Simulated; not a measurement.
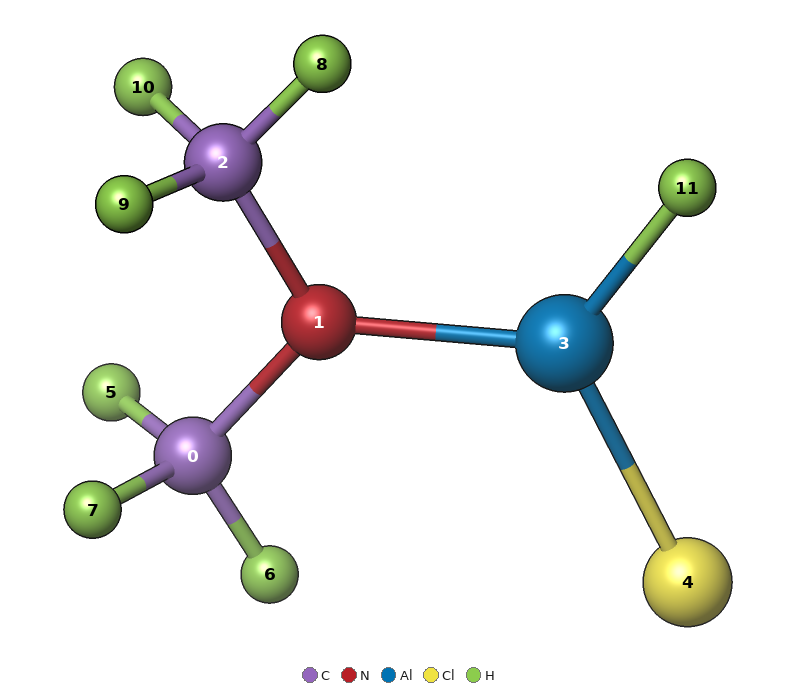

The structure as it stands in the input. Atoms are numbered from 0, in the order of the input.

The calculation was set up as follows.

```yaml
crystal:
  periodic: [false, false, false]
  atoms:
    - {symbol: C, position_ang: [-0.807548, 1.104029, 0.245812]}
    - {symbol: N, position_ang: [0.054672, -0.021701, -0.022268]}
    - {symbol: C, position_ang: [-0.447252, -1.253328, 0.540891]}
    - {symbol: Al, position_ang: [1.564577, 0.035750, -0.928977]}
    - {symbol: Cl, position_ang: [2.189094, 1.888318, -1.697449]}
    - {symbol: H, position_ang: [-0.924633, 1.269815, 1.325750]}
    - {symbol: H, position_ang: [-0.400712, 2.016998, -0.192650]}
    - {symbol: H, position_ang: [-1.812010, 0.946443, -0.170936]}
    - {symbol: H, position_ang: [0.226735, -2.085728, 0.320907]}
    - {symbol: H, position_ang: [-1.436332, -1.507829, 0.135419]}
    - {symbol: H, position_ang: [-0.548691, -1.184875, 1.632904]}
    - {symbol: H, position_ang: [2.419000, -1.262992, -1.155504]}
basis:
  gaussian: {orbitals: def2-SVP}
magnetization: {spin_polarized: true, initial_magnetization: 0}
hamiltonian: {xc: {name: revPBE}, dispersion: d3bj}
md: {timestep: 1 fs, n_steps: 50, ensemble: nvt_nose_hoover, temperature: 500, initial_velocities: maxwell_boltzmann, seed: 258}
```

Command:

```sh
dft run in.yaml --threads 4 --pin off --events-out ev --progress --plain --max-ram 10444MiB
```

What the program printed (its end):

```
mean field -22786.09185136 eV, -837.3734305698 hartree, gradient 2.0e-5 eV, S^2 0.000000; 1 other end points of the search recorded, 0 dependent functions left out
the calculation of the forces begins
reference -22786.09189863 eV, -837.3734323069 hartree; 28, 28 occupied and 85, 85 virtual orbitals, 1282 factors
md step    50: t =    50.00 fs  T =   264.8 K  F+E_penalty+E_count = -22786.73080075 eV  E_kin = 0.342339 eV  conserved = -22786.42692126 eV  (32 SCF iters, 3 dispersion substeps)
Total energy: -22786.73084801 eV, -837.3969132636 hartree
Atom 0 at    -0.760127     1.087841     0.403145 Å, force    -0.146662     1.010573    -0.067048 eV/Å
Atom 1 at     0.066141    -0.035782    -0.011671 Å, force    -2.148890     0.005171     0.341803 eV/Å
Atom 2 at    -0.578600    -1.301431     0.325822 Å, force     0.081813     0.133949     0.536299 eV/Å
Atom 3 at     1.637040     0.087251    -0.747472 Å, force     1.768180    -0.262395    -0.774717 eV/Å
Atom 4 at     2.163872     1.878218    -1.831241 Å, force    -0.076744    -0.321292     0.315968 eV/Å
Atom 5 at    -1.020876     0.970918     1.513604 Å, force     0.591188     0.567432    -0.603809 eV/Å
Atom 6 at    -0.197356     2.061475     0.106782 Å, force    -0.995257    -1.005747     0.816836 eV/Å
Atom 7 at    -1.806193     1.117729    -0.059351 Å, force     0.836685    -0.108961    -0.145494 eV/Å
Atom 8 at     0.088436    -2.120237    -0.048629 Å, force    -0.524535    -0.110497     0.574284 eV/Å
Atom 9 at    -1.628317    -1.424257    -0.060696 Å, force     0.445039     0.151667    -0.564286 eV/Å
Atom 10 at    -0.788041    -1.287135     1.438044 Å, force     0.547013    -0.600283    -0.244274 eV/Å
Atom 11 at     2.663755    -1.188281    -0.606279 Å, force    -0.377830     0.540382    -0.185562 eV/Å
Dipole moment:    -0.325505    -0.207042     0.249096 e Å
```

Self-consistency was reached.

Time and hardware: the run behind this (12 atoms in its input) took 86 s on 4 threads of Arm Neoverse V2. The host was shared, and the program was a development build.
